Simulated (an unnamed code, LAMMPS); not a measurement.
# Hybrid functionals on liquid K2Si2O5 at 1350 K (126 atoms), part 3 of 3

Wanted: a ladder of functionals for liquid K2Si2O5 at 1350 K (126 atoms) at one geometry.

unnamed code; Kohn-Sham DFT, PBE, PAW (set soft_2), plane waves.

The cell: 28 K, 70 O and 28 Si. The starting topology of bonds comes from the classical model. Sampling is at Γ alone, for a cell whose shortest periodic width is 13 Å.

So far. Step 6 (Functional LDA): Forces differ from the reference by 202 meV/Å r.m.s., 8.4 % of their size; the pressure by -4.8 GPa and the gap by -0.12 eV. Step 7 (Functional PBE0): Forces differ from the reference by 218 meV/Å r.m.s., 9.1 % of their size; the pressure by -3.0 GPa and the gap by +2.1 eV. It took 76 s and 19 cycles; the reference's time can't be set against it, since the two runs asked for unlike analyses.

### Step 8. Functional PBEsol

PBEsol restores the gradient expansion of exchange for slowly varying densities and usually gives shorter bonds in solids than PBE.

This step: Kohn-Sham DFT, PBEsol, PAW (set soft_2), plane waves (unnamed code).

input.yaml reads:

```yaml
crystal:
  lattice:
    - [13.1792, 0.0, 0.0]
    - [0.0, 13.1792, 0.0]
    - [0.0, 0.0, 13.1792]
  atoms:
    [... the 126 atom lines of step 3 ...]
kpoints:
  mp_grid: { grid: [1, 1, 1] }
hamiltonian:
  xc: pbesol
scf:
  occupations: { method: fermi_dirac, width: 0.116 }
output:
  forces: true
  stress: true
  populations: true
  dos:
    method: { smearing: { sigma: 0.08 } }
    de: 0.1
    projected: { site_lists: { K: [K], O: [O], Si: [Si] } }
  eigenvalues: true
```

On the command line:

```bash
$ dft run input.yaml --threads 6 --pin off --max-ram 102400MiB --backend cuda --events-out ev --progress --plain --runs-dir out
```

Numbers of over 12 decimals in the logs are rounded to 6 here.

Output:

```text
[...]
GPU FFT provider: cuFFT
GPU libraries: cuBLAS 13.8.2, cuFFT 12.4.0, cuSOLVER 12.3.4
Crystal: 126 atoms, lattice volume = 2289.113 Å³
Basis set: ecut = 420 eV, 44713 PW (Γ), exchange–correlation on 180×180×180 points (8 copies of the dense FFT grid, shifted against one another)
Bands: 522, of which v1, the nominal top of the filled ones, is band 392 counted from 1 (391 counted from 0)
Symmetry: 1 space group operations
[...]
k-points: 1
[...]
GPU buffer pool allocated for 729000 grid points (all kernels)
[...]
SCF iter   1: F=—  HF=-99207.117166 eV  |F-HF|=—  |Δ(HF+E_count)|=         —  Δρ=9.91e-3  dr2=1.97e0  ethr=1.77e-3  ⟨swp⟩=8.0  Hψ=2702  notcnv=0  defer=72
[...]
SCF iter  11: F=—  HF=-99206.610066 eV  |F-HF|=—  |Δ(HF+E_count)|=   5.37e-7  Δρ=2.89e-6  dr2=1.94e-7  ethr=6.52e-11  ⟨swp⟩=2.0  Hψ=788  notcnv=0  defer=97
SCF iter  12: F=-99206.610066 eV  HF=-99206.610066 eV  |F-HF|=2.33e-8  |Δ(HF+E_count)|=   1.03e-7  Δρ=9.18e-7  dr2=2.39e-8  ethr=1.28e-11  ⟨swp⟩=17.0  Hψ=2921  notcnv=0
SCF 1 converged in 12 iterations: F = -99206.610066 eV  dr2 = 2.39e-8
[...]
SCF converged after 12 iterations
Free energy (F): -99206.610066 eV
[...]
Internal energy: -99206.589126 eV  (E = F + TS)
E sigma→0 (E₀):  -99206.599596 eV
Entropy (-TS):   -0.020940 eV (-0.166 meV/atom)
Fermi energy:    4.804919 eV
[...]
Σ components = -99206.610066   (vs F -99206.610066, Δ=0.00e0)
--- Forces (eV/Å), atoms counted from 1 ---
  atom   1  K      0.52169069     1.01690617     0.17560923
  atom   2  K     -0.13790882     1.28540669     0.36049734
  atom   3  K      0.91324435    -0.18899420     0.67840384
  atom   4  K     -0.50783583     0.71427791     0.29087901
[...]
atom 126  Si     4.32318471     5.38143881     4.00136775
  max |Σ_I F_I| component: 8.61e-5 eV/Å
--- Stress (GPa, compression-positive) ---
        0.506116       1.069658      -0.570070
        1.069659       0.403579      -0.970039
       -0.570070      -0.970040       1.147066
  P = ⅓ Tr σ = 0.6856 GPa (6.856 kbar)
--- Band table (eV) ---
[...]
--- Löwdin populations: 126 sites ---
  site symbol       q [e]
     0      K      8.1363
     1      K      8.1422
     2      K      8.1673
[...]
125     Si      2.3122
  spilling = 0.011317 (of n_electrons = 784.000000)
```

The job ended after 4.6 s (1 × NVIDIA H100 80GB HBM3 with 6 threads of AMD EPYC 7R13 (Zen 3), shared host; peak memory 1.3 GiB; 5.9 s of CPU time).

That memory is the host's; the program planned up to 5.8 GiB on the GPU.

Forces differ from the reference by 70 meV/Å r.m.s., 2.9 % of their size; the pressure by -1.9 GPa and the gap by +0.029 eV.

### Step 9. Functional B3LYP

B3LYP mixes in a fifth of exact exchange at all ranges, with LYP correlation.

This step: Kohn-Sham DFT, B3LYP, PAW (set soft_2), plane waves (unnamed code).

Changes to input.yaml since step 8:

```diff
@@ -10,3 +10,3 @@
 hamiltonian:
-  xc: pbesol
+  xc: b3lyp
 scf:
```

Output:

```text
[...]
GPU FFT provider: cuFFT
GPU libraries: cuBLAS 13.8.2, cuFFT 12.4.0, cuSOLVER 12.3.4
Crystal: 126 atoms, lattice volume = 2289.113 Å³
Basis set: ecut = 420 eV, 44713 PW (Γ), exchange–correlation on 180×180×180 points (8 copies of the dense FFT grid, shifted against one another)
Bands: 522, of which v1, the nominal top of the filled ones, is band 392 counted from 1 (391 counted from 0)
Symmetry: 1 space group operations
[...]
k-points: 1
[...]
GPU buffer pool allocated for 729000 grid points (all kernels)
[...]
SCF iter   1: F=—  HF=-101052.506933 eV  |F-HF|=—  |Δ(HF+E_count)|=         —  Δρ=1.16e-2  dr2=2.25e0  ethr=1.77e-3  ⟨swp⟩=14.0  Hψ=3697  notcnv=0  reapply=1
[...]
SCF iter   6: F=—  HF=-101051.911757 eV  |F-HF|=—  |Δ(HF+E_count)|=   1.76e-4  Δρ=1.29e-4  dr2=2.77e-4  ethr=3.41e-7  ⟨swp⟩=4.0  Hψ=1025  notcnv=0
SCF iter   7: F=-101051.911853 eV  HF=-101051.911853 eV  |F-HF|=2.00e-7  |Δ(HF+E_count)|=   9.65e-5  Δρ=5.73e-5  dr2=4.94e-5  ethr=3.53e-8  ⟨swp⟩=5.0  Hψ=1161  notcnv=0
SCF 1 stopped early in 7 iterations: F = -101051.911853 eV  dr2 = 4.94e-5
[...]
GPU FFT provider: cuFFT
GPU libraries: cuBLAS 13.8.2, cuFFT 12.4.0, cuSOLVER 12.3.4
[...]
GPU buffer pool allocated for 729000 grid points (all kernels)
[...]
Frozen-core exchange: fock
SCF iter   1: F=—  HF=-101122.374543 eV  |F-HF|=—  |Δ(HF+E_count)|=         —  Δρ=4.92e-3  dr2=6.79e-1  ethr=6.30e-8  ⟨swp⟩=18.0  Hψ=4260  notcnv=0  reapply=1
[...]
SCF iter   6: F=—  HF=-101122.305509 eV  |F-HF|=—  |Δ(HF+E_count)|=   8.25e-4  Δρ=1.05e-4  dr2=3.10e-4  ethr=6.30e-8  ⟨swp⟩=5.0  Hψ=1255  notcnv=0
SCF iter   7: F=-101122.305417 eV  HF=-101122.305424 eV  |F-HF|=7.18e-6  |Δ(HF+E_count)|=   8.51e-5  Δρ=2.83e-5  dr2=2.67e-5  ethr=3.05e-8  ⟨swp⟩=4.0  Hψ=1042  notcnv=0
SCF 2 stopped early in 7 iterations: F = -101122.305417 eV  dr2 = 2.67e-5
[...]
hybrid outer 1: dexx = +1.839e-1 eV, tail = 1.39e-4 eV
GPU FFT provider: cuFFT
GPU libraries: cuBLAS 13.8.2, cuFFT 12.4.0, cuSOLVER 12.3.4
GPU buffer pool allocated for 729000 grid points (all kernels)
[...]
Frozen-core exchange: fock
SCF iter   1: F=—  HF=-101122.304677 eV  |F-HF|=—  |Δ(HF+E_count)|=         —  Δρ=5.24e-5  dr2=5.42e-5  ethr=8.89e-8  ⟨swp⟩=16.0  Hψ=2315  notcnv=0  reapply=1
[...]
SCF iter   5: F=—  HF=-101122.304664 eV  |F-HF|=—  |Δ(HF+E_count)|=   1.87e-7  Δρ=1.28e-6  dr2=2.65e-8  ethr=3.46e-11  ⟨swp⟩=6.0  Hψ=1241  notcnv=0  defer=2
SCF iter   6: F=-101122.304664 eV  HF=-101122.304664 eV  |F-HF|=5.24e-10  |Δ(HF+E_count)|=   5.57e-9  Δρ=4.36e-7  dr2=5.69e-9  ethr=3.62e-12 (applied; sched 2.80e-12)  ⟨swp⟩=7.0  Hψ=967  notcnv=0  defer=1
SCF 3 converged in 6 iterations: F = -101122.304664 eV  dr2 = 5.69e-9
[...]
Free energy (F): -101122.304664 eV
Frozen-core exchange: fock
[...]
Internal energy: -101122.304620 eV  (E = F + TS)
E sigma→0 (E₀):  -101122.304642 eV
Entropy (-TS):   -0.000044 eV (-0.000 meV/atom)
Fermi energy:    4.613793 eV
[...]
Σ components = -101122.304664   (vs F -101122.304664, Δ=0.00e0)
--- Forces (eV/Å), atoms counted from 1 ---
  atom   1  K      0.67047158     1.18802938     0.24787628
  atom   2  K     -0.18044940     1.25781205     0.54679773
  atom   3  K      0.94627584    -0.12666350     0.69770428
  atom   4  K     -0.58950165     0.68012233     0.17928622
[...]
atom 126  Si     4.25550756     5.29846707     3.90576995
  max |Σ_I F_I| component: 1.99e-4 eV/Å
--- Stress (GPa, compression-positive) ---
        0.529683       1.095337      -0.734475
        1.095336       0.519999      -0.883236
       -0.734473      -0.883234       1.196713
  P = ⅓ Tr σ = 0.7488 GPa (7.488 kbar)
--- Band table (eV) ---
[...]
--- Löwdin populations: 126 sites ---
  site symbol       q [e]
     0      K      8.1239
     1      K      8.1281
     2      K      8.1530
[...]
125     Si      2.2135
  spilling = 0.010806 (of n_electrons = 784.000000)
```

Run time: 76 s. Hardware: 1 × NVIDIA H100 80GB HBM3 with 6 threads; peak memory 6.6 GiB.

That memory is the host's; the program planned up to 7.2 GiB on the GPU.

Forces differ from the reference by 198 meV/Å r.m.s., 8.3 % of their size; the pressure by -1.9 GPa and the gap by +1.6 eV. It took 76 s and 20 cycles; the reference's time can't be set against it, since the two runs asked for unlike analyses.

### Step 10. What each setting buys

Differences are against the plane-wave reference (Kohn-Sham DFT, PBE, PAW (set soft_2), plane waves), whose r.m.s. force component is 2.40 eV/Å. Times are for 1 × NVIDIA H100 80GB HBM3 with 6 threads of AMD EPYC 7R13 (Zen 3), shared host. The reference's time includes grids, which some other runs skip.

| run | Δ force, r.m.s. (meV/Å) | share of r.m.s. force (%) | Δ pressure (GPa) | Δ gap (eV) | cycles | time | host memory (GiB) | planned on the GPU (GiB) |
| --- | --- | --- | --- | --- | --- | --- | --- | --- |
| reference | - | - | - | - | 11 | 4.7 s | 1.3 | 5.8 |
| functional HSE06 | 214 | 8.91 | -2.90 | 1.31 | 19 | 74 s | 6.7 | 7.2 |
| functional r2SCAN (500 eV) | 173 | 7.21 | -3.03 | 0.487 | 11 | 7.3 s | 1.7 | 7 |
| functional LDA | 202 | 8.44 | -4.85 | -0.123 | 12 | 4.9 s | 1.2 | 5.8 |
| functional PBE0 | 218 | 9.09 | -2.97 | 2.07 | 19 | 76 s | 6.6 | 7.2 |
| functional PBEsol | 70.0 | 2.92 | -1.94 | 0.0292 | 12 | 4.6 s | 1.3 | 5.8 |
| functional B3LYP | 198 | 8.26 | -1.87 | 1.62 | 20 | 76 s | 6.6 | 7.2 |

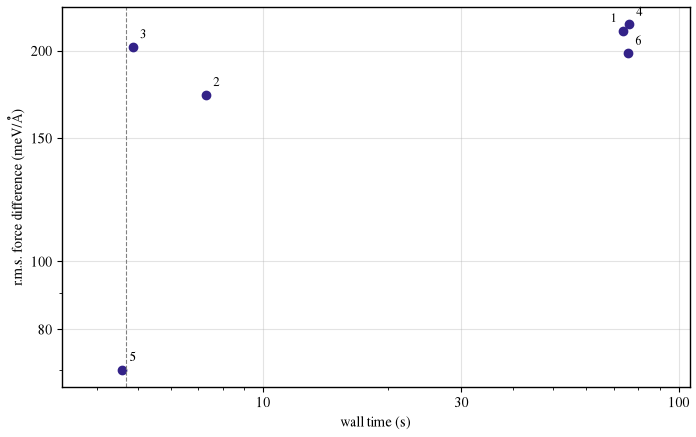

Force difference from the reference against wall time; the dashed line marks the reference's time. Points: 1 functional HSE06; 2 functional r2SCAN (500 eV); 3 functional LDA; 4 functional PBE0; 5 functional PBEsol; 6 functional B3LYP.

### Step 11. What the reference run shows

The comparisons rest on this run, so its electronic structure is set out here.

Length of the force by element:

| element | coordination | atoms | mean length of the force (eV/Å) | spread | least | most |
| --- | --- | --- | --- | --- | --- | --- |
| K | all | 28 | 1.04 | 0.575 | 0.319 | 2.30 |
| O | all | 70 | 3.13 | 2.40 | 0.542 | 12.8 |
| Si | all | 28 | 5.39 | 2.89 | 0.347 | 14.6 |

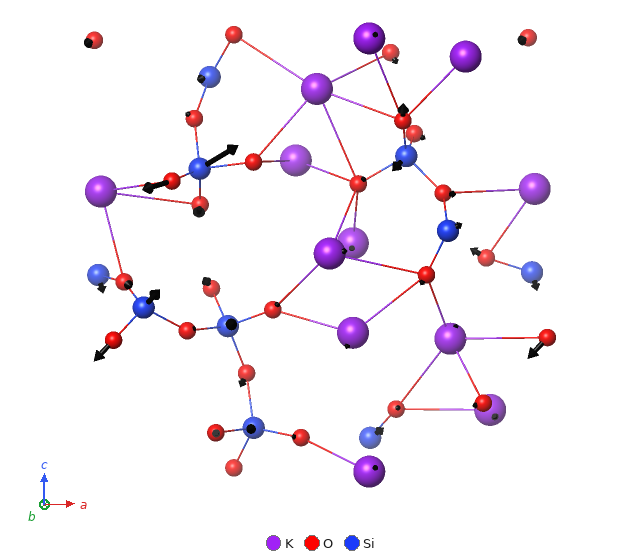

Forces as arrows; the longest in the cell is 14.6 eV/Å. Drawn is a slice 4 Å thick, seen along the normal of the ac plane. Bonds to atoms that aren't drawn are left out.

Löwdin charges by element (they lack the spilled electrons, 0.069 e an atom on average):

| element | coordination | atoms | mean charge (e) | spread | least | most |
| --- | --- | --- | --- | --- | --- | --- |
| K | all | 28 | 0.865 | 0.0149 | 0.836 | 0.905 |
| O | all | 70 | -0.888 | 0.0933 | -1.07 | -0.775 |
| Si | all | 28 | 1.67 | 0.0556 | 1.55 | 1.77 |

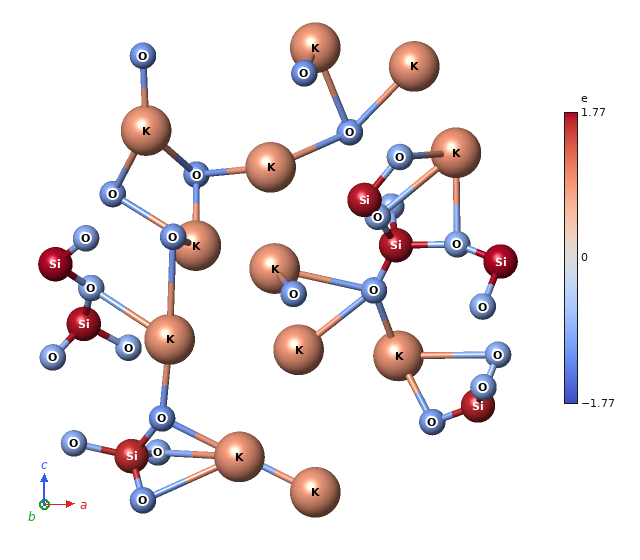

Atoms coloured by Löwdin charge. Drawn is a slice 4 Å thick, seen along the normal of the ac plane.

Density of states as counts of states in windows of 1 eV (from the Fermi level), total and the larger projections:

| from (eV) | to (eV) | total | O p | Si p | K s |
| --- | --- | --- | --- | --- | --- |
| -10 | -9 | 16.6 | 11.9 | 2.2 | 0.0 |
| -9 | -8 | 22.1 | 16.6 | 4.0 | 0.0 |
| -8 | -7 | 18.7 | 14.3 | 3.4 | 0.0 |
| -7 | -6 | 35.5 | 29.2 | 3.3 | 0.2 |
| -6 | -5 | 66.1 | 56.7 | 4.4 | 0.5 |
| -5 | -4 | 68.3 | 61.3 | 2.9 | 0.6 |
| -4 | -3 | 69.1 | 63.0 | 2.3 | 0.7 |
| -3 | -2 | 55.2 | 51.6 | 1.2 | 0.5 |
| -2 | -1 | 36.2 | 34.1 | 0.8 | 0.3 |
| -1 | 0 | 7.1 | 6.7 | 0.1 | 0.1 |
| 0 | 1 | 2.0 | 0.1 | 0.0 | 1.5 |
| 1 | 2 | 10.4 | 0.8 | 0.2 | 6.7 |
| 2 | 3 | 20.9 | 1.2 | 1.5 | 8.2 |
| 3 | 4 | 47.1 | 2.4 | 5.1 | 8.3 |
| 4 | 5 | 63.5 | 2.9 | 8.7 | 5.7 |

The curve was stored every 0.10 eV, coarse against its broadening of 0.08 eV, so these counts are rough.

Between -26 and -10 eV lie 333 more states.

The stored curve holds about 728 of the 784 electrons; the rest, give or take the few that broadening carries across the Fermi level, lie in deeper levels below its range.

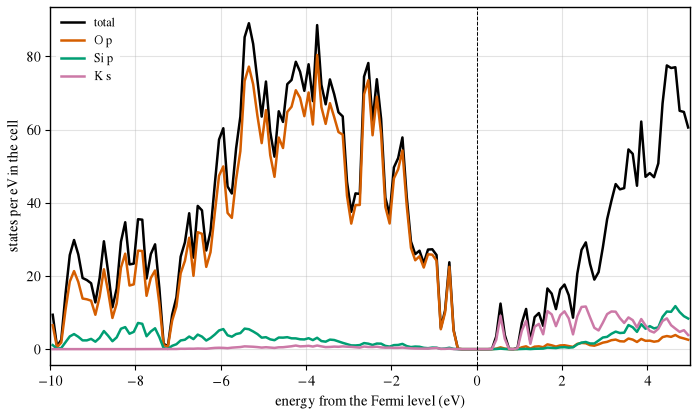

Total and projected density of states, with the broadening of the input.

The levels nearest the highest filled one (over half full), pooled over k-points and spins:

| level less the highest filled one (eV) | occupation |
| --- | --- |
| -0.503 | 2 |
| -0.412 | 2 |
| -0.337 | 2 |
| -0.295 | 2.00 |
| -0.0284 | 1.99 |
| 0 | 1.99 |
| 1.20 | 0.016 |
| 1.77 | 0 |
| 2.05 | 0 |
| 2.28 | 0 |
| 2.39 | 0 |
| 2.56 | 0 |

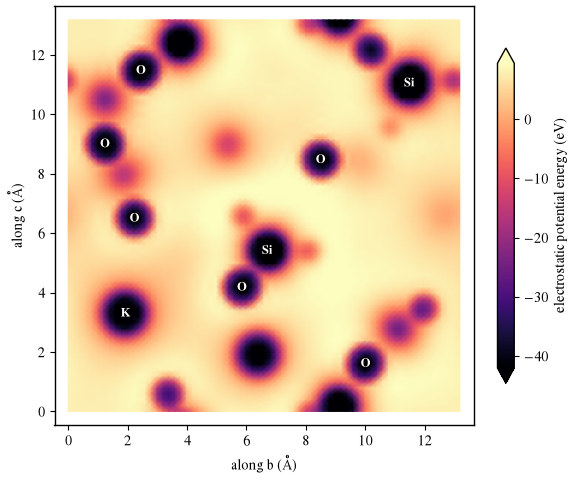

Electrostatic potential energy in the bc plane at fractional x = 0.202, with atoms of K and O and Si within 0.2 Å of it. With pseudopotentials it is smooth inside the atoms' cores, unlike the true potential. The map starts off the cell's origin, so that atoms lie inside it.

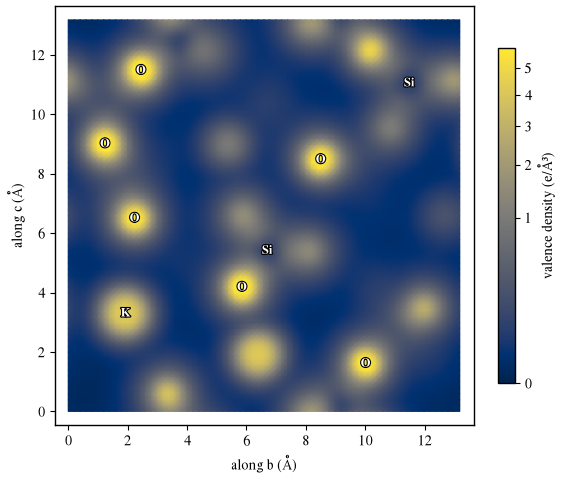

Valence density in the bc plane at fractional x = 0.202, with atoms of K and O and Si within 0.2 Å of it. It is the smooth field of the valence electrons, not physical close to the nuclei. The map starts off the cell's origin, so that atoms lie inside it. The colour scale is stretched toward low values.

Mean Löwdin charges: K +0.86, O -0.89, Si +1.67 e (they miss 1.1 % of the electrons, so they add up to more than the cell's charge). The largest share in the top eV of filled states is O p (97 % of the projected weight), and in the lowest eV of empty states K s (81 % of the projected weight).

### Step 12. Distances and neighbours

Bonds and neighbours are counted at the geometry of the runs.

Density 2.18 g/cm³, 18.17 Å³ an atom.

g(r), total and by pair (bins of 0.2 Å):

| r (Å) | total | O-O | O-K | O-Si | K-K | K-Si | Si-Si |
| --- | --- | --- | --- | --- | --- | --- | --- |
| 1.40 | 0.27 | 0.00 | 0.00 | 1.10 | 0.00 | 0.00 | 0.00 |
| 1.60 | 3.50 | 0.00 | 0.00 | 14.20 | 0.00 | 0.00 | 0.00 |
| 1.80 | 1.04 | 0.00 | 0.00 | 4.20 | 0.00 | 0.00 | 0.00 |
| 2.00 | 0.00 | 0.00 | 0.00 | 0.00 | 0.00 | 0.00 | 0.00 |
| 2.20 | 0.07 | 0.07 | 0.18 | 0.00 | 0.00 | 0.00 | 0.00 |
| 2.40 | 0.47 | 1.06 | 0.56 | 0.00 | 0.00 | 0.00 | 0.00 |
| 2.60 | 1.73 | 4.23 | 1.57 | 0.00 | 0.73 | 0.00 | 0.00 |
| 2.80 | 1.38 | 3.12 | 1.49 | 0.00 | 0.90 | 0.00 | 0.00 |
| 3.00 | 0.88 | 0.62 | 1.50 | 0.11 | 2.29 | 0.26 | 3.01 |
| 3.20 | 0.87 | 0.29 | 1.19 | 0.31 | 1.82 | 1.24 | 4.08 |
| 3.40 | 0.90 | 0.48 | 1.21 | 0.63 | 1.21 | 1.11 | 2.49 |
| 3.60 | 0.87 | 0.45 | 0.78 | 1.08 | 0.74 | 2.35 | 0.00 |
| 3.80 | 1.08 | 0.64 | 0.87 | 1.61 | 1.76 | 1.80 | 0.00 |
| 4.00 | 1.10 | 0.70 | 0.99 | 1.69 | 0.98 | 1.69 | 0.29 |
| 4.20 | 1.09 | 0.87 | 0.71 | 1.90 | 0.66 | 1.25 | 0.52 |
| 4.40 | 0.92 | 0.75 | 0.70 | 1.25 | 0.60 | 1.31 | 0.97 |
| 4.60 | 0.96 | 1.09 | 1.29 | 0.66 | 0.88 | 0.66 | 0.77 |
| 4.80 | 1.01 | 1.26 | 1.25 | 0.55 | 1.20 | 0.86 | 0.81 |
| 5.00 | 1.14 | 1.42 | 1.39 | 0.56 | 1.21 | 0.84 | 1.49 |
| 5.20 | 1.08 | 1.38 | 1.05 | 0.91 | 1.11 | 0.77 | 0.95 |
| 5.40 | 0.94 | 1.00 | 1.08 | 0.81 | 0.64 | 0.83 | 0.97 |
| 5.60 | 0.98 | 0.85 | 1.01 | 1.11 | 0.97 | 0.89 | 1.13 |
| 5.80 | 0.95 | 0.89 | 0.95 | 0.87 | 0.90 | 1.07 | 1.51 |
| 6.00 | 0.90 | 0.79 | 0.86 | 1.10 | 0.77 | 1.09 | 0.52 |
| 6.20 | 0.90 | 0.84 | 0.97 | 0.84 | 1.02 | 1.03 | 0.79 |
| 6.40 | 1.01 | 0.87 | 0.99 | 1.17 | 0.91 | 1.19 | 0.91 |

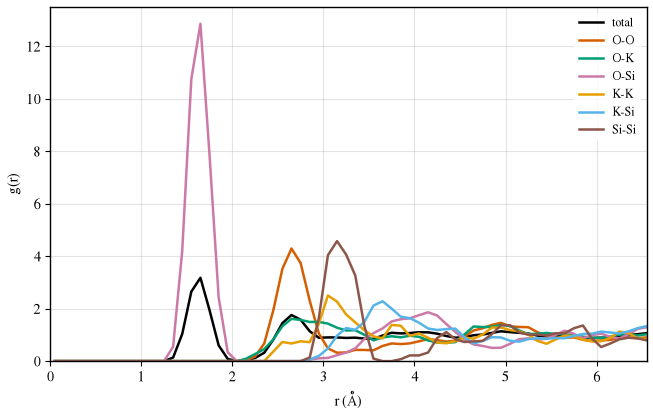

Pair distribution functions, lightly smoothed.

Local excerpt of 8 atoms (numbers count through the whole input) about O86, whose charge lies farthest from its element's mean; x, y, z are measured from there.

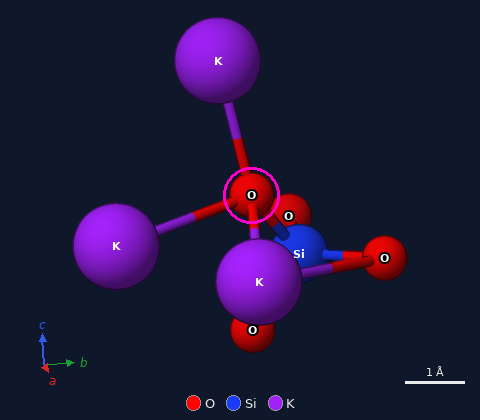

The atoms of the table, within 3.0 Å (arrows a, b, c point along x, y, z); some may hide others; the central atom is ringed.

| atom | x | y | z | distance (Å) | Löwdin charge (e) | Fx | Fy | Fz (eV/Å) |
| --- | --- | --- | --- | --- | --- | --- | --- | --- |
| O86 | 0.00 | 0.00 | 0.00 | 0.00 | -1.07 | -0.66 | -0.66 | 0.32 |
| Si105 | -0.84 | 0.84 | -1.19 | 1.68 | 1.60 | 2.11 | 0.35 | 4.74 |
| K5 | 0.19 | -0.50 | 2.38 | 2.44 | 0.86 | -0.36 | -0.07 | 0.12 |
| O45 | -0.57 | -0.03 | -2.42 | 2.49 | -1.02 | -0.55 | -2.12 | -3.30 |
| O84 | 0.03 | 2.23 | -1.20 | 2.53 | -0.81 | 0.27 | 2.58 | -0.38 |
| K21 | 2.28 | -0.12 | -1.14 | 2.56 | 0.86 | -0.05 | 2.03 | -0.49 |
| O38 | -2.55 | 0.83 | -0.80 | 2.80 | -0.82 | 0.61 | 0.19 | -0.98 |
| K15 | 1.57 | -2.48 | -0.51 | 2.98 | 0.85 | -0.53 | -1.35 | 0.38 |

### Step 13. Summary of results

| Item | Value |
| --- | --- |
| free energy per atom | -799.0238 eV/atom |
| pressure | 2.621 GPa |
| r.m.s. force component | 2.399 eV/Å |
| gap (highest filled to lowest empty level) | 1.202 eV |
| wall time of the 7 DFT runs | 4.1 min |

What this shows: In order of size, the gap is 1.08 eV (LDA), 1.20 eV (PBE), 1.23 eV (PBEsol), 1.69 eV (r2SCAN), 2.51 eV (HSE06), 2.82 eV (B3LYP) and 3.27 eV (PBE0). Among the changes of functional, dispersion, potentials or spin set against this reference, functional PBE0 moves the forces most, by 218 meV/Å r.m.s. (9.1 %). The gap changes by +1.31 eV with HSE06.

Between filled and empty levels lie 1.20 eV (at Γ alone); a semilocal functional tends to put such gaps too low. In a disordered cell it changes from sample to sample and from frame to frame.

Caveats: The force components of 2.4 eV/Å r.m.s. reflect the temperature of the frame as well as the gap between the generating potential and DFT. The pressure of 2.6 GPa is that of one thermal frame, in which the classical model's bond lengths enter as well as the volume, without the kinetic term.

[Logs are printed without paths, hosts, clocks, repeated set-up lines and the standing remarks that a program may print on its own settings, such as how far it seeks lower states.]

[Hosts, paths, dates, database ids (printed as entryN), source tags and the programs' standing remarks are cut or masked in the printed files.]
